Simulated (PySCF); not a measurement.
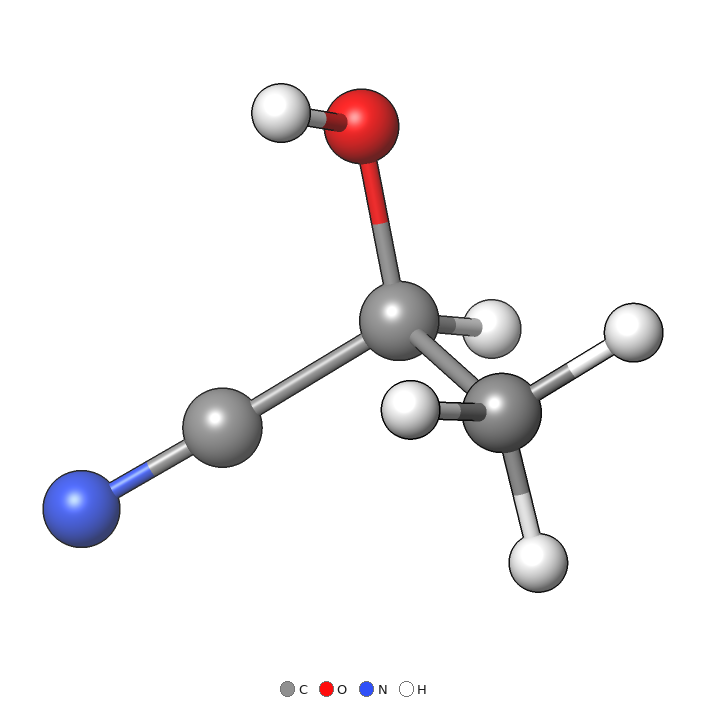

Every bond is drawn as one stick, whatever its order.

> Which formula does it have?

C₃H₅NO, 10 atoms: 3 carbon, 5 hydrogen, 1 nitrogen and 1 oxygen.

> Give a SMILES string for it.

C[C@H](O)C#N

> Give the symmetry (Schoenflies symbol).

C1.

> Name some functional groups or characteristic bonds that it holds.

Among them: alcohol, nitrile.

The parts below concern this one geometry. Atoms keep their numbers from picture to picture. Computed geometry: PBE0-D3(BJ)/def2-SVP optimisation. No frequency run is at hand to confirm it as a minimum.

Shape

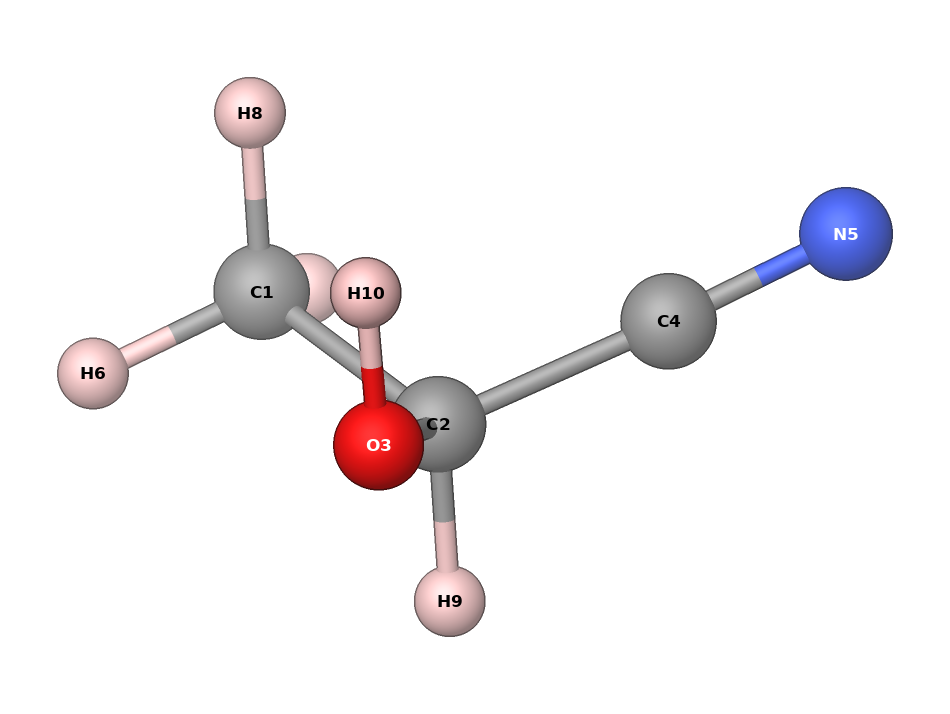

C2 lies behind O3. The molecule seen a little off the O3–C2 bond, O3 in front. Atoms fade into the background with distance from the viewer. No frequency run is at hand to confirm it as a minimum.

> What is the torsion angle H10–O3–C2–C1? The sign is positive where the front bond must turn clockwise to cover the back bond.

−60°, synclinal (gauche).

Electronic properties

No frequency run is at hand to confirm it as a minimum. Method: CAM-B3LYP/def2-SVPD in dimethylsulfoxide (IEF-PCM) (PySCF 2.14.0). Excitations: vertical, linear response.

> What is the dipole moment?

4.38 D.

> Estimate the lowest vertical singlet excitation.

7.46 eV.

> What is the mean static polarisability?

58.6 bohr³.

> What is the LUMO energy (Kohn–Sham orbital)?

1.00 eV.

Quadrupole coupling

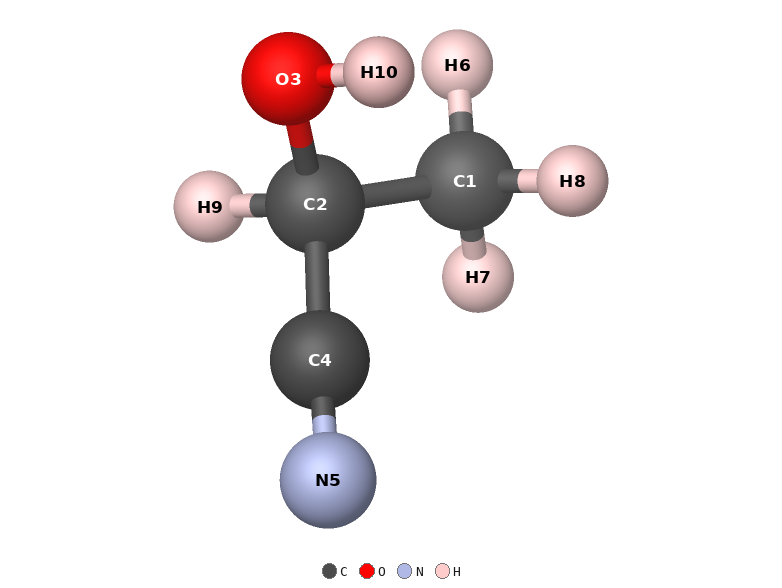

No frequency run is at hand to confirm it as a minimum. Electric field gradients from the ground-state density, PBE0/pcSseg-1 in chloroform (IEF-PCM) (PySCF 2.14.0), non-relativistic apart from any core potentials.

Give the largest field-gradient component, the quadrupole coupling constant and the asymmetry for 17O at O3 (Q = −25.6 mb), 14N at N5 (Q = 20.44 mb), 2H at H6 (Q = 2.86 mb), 2H at H7 (Q = 2.86 mb).

```
atom  V_zz (a.u.)  e²qQ/h (MHz)     η
  O3       −1.950         11.73  0.94
  N5       −0.910         −4.37  0.12
  H6        0.291         0.195  0.03
  H7        0.289         0.194  0.04
```

Bond orders

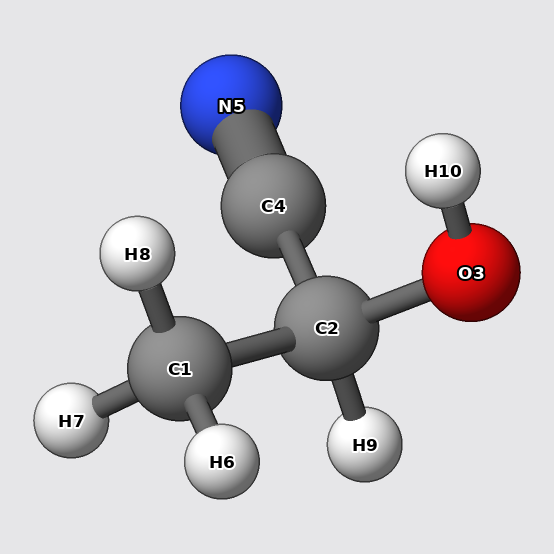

The thickness of each stick grows with its Mayer bond order. No frequency run is at hand to confirm it as a minimum. Level of theory: PBE0/pcSseg-1 in chloroform (IEF-PCM) (PySCF 2.14.0).

> Which bond has the highest Mayer bond order?

C4–N5, 3.05, at a length of 1.157 Å.

List the Mayer bond orders of C1–C2, C1–H6, C1–H7, C1–H8, C2–O3, C2–C4, C2–H9, O3–H10, C4–N5.

```
  bond  Mayer order  length (Å)
 C1–C2         1.03       1.523
 C1–H6         0.95       1.099
 C1–H7         0.95       1.099
 C1–H8         0.95       1.101
 C2–O3         0.95       1.398
 C2–C4         0.93       1.480
 C2–H9         0.91       1.103
O3–H10         0.94       0.965
 C4–N5         3.05       1.157
```

Wall times with 10 atoms in the input: PBE0/pcSseg-1 NMR shielding, 10 s; TDDFT CAM-B3LYP/def2-SVPD, 15 s; PBE0-D3(BJ)/def2-SVP geometry optimisation, 29 s. They ran on one thread (processor not recorded). The times give a sense of scale, and aren't a controlled comparison.
